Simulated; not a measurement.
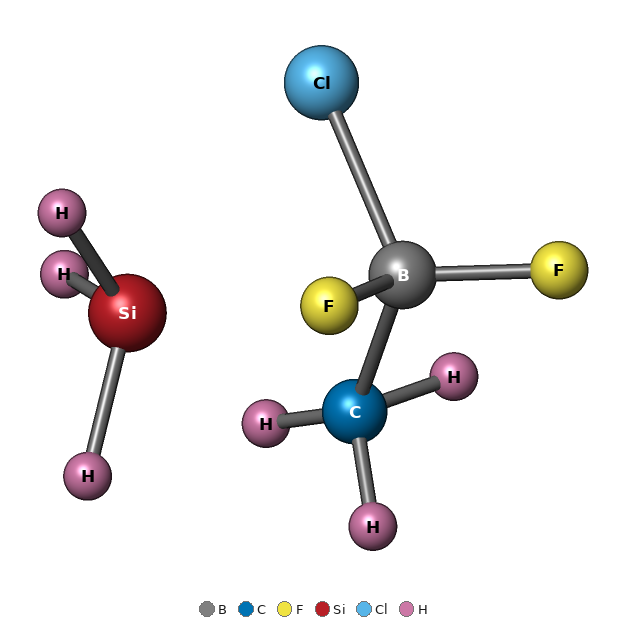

Sticks follow a distance rule. Harmonic vibrations computed with RKS PBE0-D4/def2-TZVP at a stationary point of the same level.

Q: Minimum or transition state?

A: A first-order saddle point: one imaginary frequency, 273i cm⁻¹.

Q: List the wavenumbers.

A: 30 modes: 273i, 76, 200, 235, 283, 289, 355, 390, 420, 466, 551, 614, 665, 714, 786, 890, 933, 969, 1021, 1052, 1248, 1328, 1420, 1458, 2232, 2264, 2298, 3033, 3082, 3176 cm⁻¹.

Timing: the PBE0-D4/def2-TZVP vibrational analysis behind this (12 atoms in its input) needed 2.2 min on 8 threads of Arm Neoverse V2. The host was shared, and the program was a development build.
